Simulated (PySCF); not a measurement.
C2H8OSe, SMILES `CCO.[SeH2]`.

Computed with PySCF, r2SCAN/def2-SVP, geometry: GFN2-xTB. GFN2-xTB bond lengths at metals and heavier atoms can be off by up to 0.1 Å and shapes distorted, which carries into these values.

The calculation's input:

```python
import numpy as np
from pyscf import gto, scf, dft
from pyscf.scf import atom_ks, atom_hf
from scipy.linalg import block_diag
from pyscf.dispersion import dftd3

def solve(mol, dm0=None, hcore=None):
    mf = (dft.UKS if mol.spin else dft.RKS)(mol, xc='r2scan')
    mf.grids.level = 3
    mf = mf.density_fit(auxbasis='def2-universal-jkfit')
    mf.conv_tol, mf.max_cycle = 1e-8, 80
    if hcore is not None:
        mf.get_hcore = lambda *args: hcore
    mf.kernel(dm0)
    if not mf.converged:
        mf = mf.newton().run(mf.mo_coeff, mf.mo_occ, max_cycle=30)
    assert mf.converged, 'SCF not converged'
    return mf

mol = gto.M(atom='''
C     -1.77590     1.22591    -0.16799
C     -2.14662    -0.07634     0.53340
O     -2.95469    -0.91175    -0.25772
H     -1.20202     1.85798     0.50597
H     -2.67360     1.75756    -0.47412
H     -1.17412     1.01981    -1.05453
H     -2.73259     0.12963     1.43193
H     -1.22677    -0.60576     0.83538
H     -2.48774    -1.10329    -1.07909
Se     1.59294    -0.11425     0.00244
H      3.01961    -0.07460    -0.14618
H      1.49005     1.29964    -0.23295
''', basis='def2-svp', charge=0, spin=0, verbose=4)
mol_a = gto.M(atom='''
C     -1.77590     1.22591    -0.16799
C     -2.14662    -0.07634     0.53340
O     -2.95469    -0.91175    -0.25772
H     -1.20202     1.85798     0.50597
H     -2.67360     1.75756    -0.47412
H     -1.17412     1.01981    -1.05453
H     -2.73259     0.12963     1.43193
H     -1.22677    -0.60576     0.83538
H     -2.48774    -1.10329    -1.07909
ghost-Se     1.59294    -0.11425     0.00244
ghost-H      3.01961    -0.07460    -0.14618
ghost-H      1.49005     1.29964    -0.23295
''', basis='def2-svp', charge=0, spin=0, verbose=4)
mol_b = gto.M(atom='''
ghost-C     -1.77590     1.22591    -0.16799
ghost-C     -2.14662    -0.07634     0.53340
ghost-O     -2.95469    -0.91175    -0.25772
ghost-H     -1.20202     1.85798     0.50597
ghost-H     -2.67360     1.75756    -0.47412
ghost-H     -1.17412     1.01981    -1.05453
ghost-H     -2.73259     0.12963     1.43193
ghost-H     -1.22677    -0.60576     0.83538
ghost-H     -2.48774    -1.10329    -1.07909
Se     1.59294    -0.11425     0.00244
H      3.01961    -0.07460    -0.14618
H      1.49005     1.29964    -0.23295
''', basis='def2-svp', charge=0, spin=0, verbose=4)
ab, a, b = solve(mol), solve(mol_a), solve(mol_b)
e_int = ab.e_tot - a.e_tot - b.e_tot
print('counterpoise-corrected interaction energy / kcal/mol', e_int * 627.5095)
def disp(atoms, charge):
    m = gto.M(atom=atoms, charge=charge, basis='sto-3g', spin=None, unit='Bohr', verbose=0)
    return dftd3.DFTD3Dispersion(m, xc='r2scan', version='d3bj').get_dispersion()['energy']
e_disp = disp(mol._atom, mol.charge) - disp(mol._atom[:9], mol_a.charge) - disp(mol._atom[9:], mol_b.charge)
print('D3(BJ) part / kcal/mol', e_disp * 627.5095)
# spherically averaged free atoms, for the promolecule
atm = atom_ks.get_atm_nrks(mol, xc='r2scan')
pro = block_diag(*[(atm[a[0]][2] * atm[a[0]][3]) @ atm[a[0]][2].T for a in mol._atom])
np.savez('result.npz', e_int=e_int, e_disp=e_disp, dm_a=a.make_rdm1(), dm_b=b.make_rdm1(), c=ab.mo_coeff, occ=ab.mo_occ, eps=ab.mo_energy, pro=pro, d=[f.dip_moment(verbose=0) for f in (ab, a, b)])
```

Run with:

```sh
OMP_NUM_THREADS=1 python input.py
```

The run took 81 s on 1 thread of Arm Neoverse V1, on a shared host, peak memory 0.52 GiB.

Partitions, critical points and surface values were worked out afterwards from this run's density.

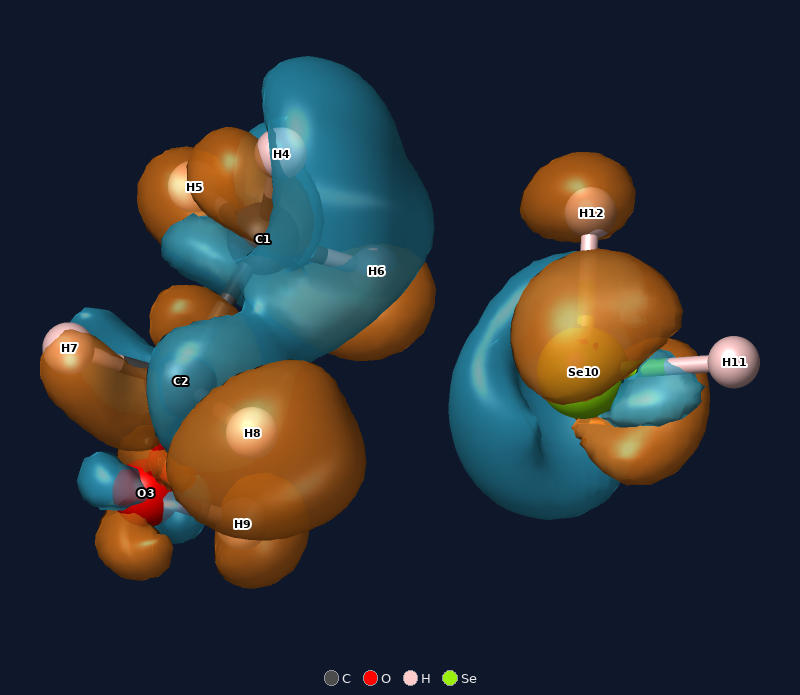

Density of the complex less the densities of the two fragments at the same geometry, ±0.0006 e/Å³ (light blue: gain, orange: loss). Fragment A: H6C2O (atoms 1–9); fragment B: H2Se.

**How is the density rearranged on binding?**

Hirshfeld charges show almost no net transfer (under 0.005 e). 0.02 e is displaced in all, which induces a dipole of 0.06 D.

**What is the interaction energy, and which contacts carry it?**

The counterpoise-corrected interaction energy of the frozen fragments is −0.6 kcal/mol without dispersion correction and −1.1 kcal/mol with D3(BJ). The pair geometry is semi-empirical, not a minimum at this level. Contacts: H8···Se10, weak C–H hydrogen bond, 2.98 Å, ρ = 0.007 a.u.; H6···Se10, 3.17 Å, ρ = 0.005 a.u. The pose is a local one from a semi-empirical search, not shown to be the most stable.
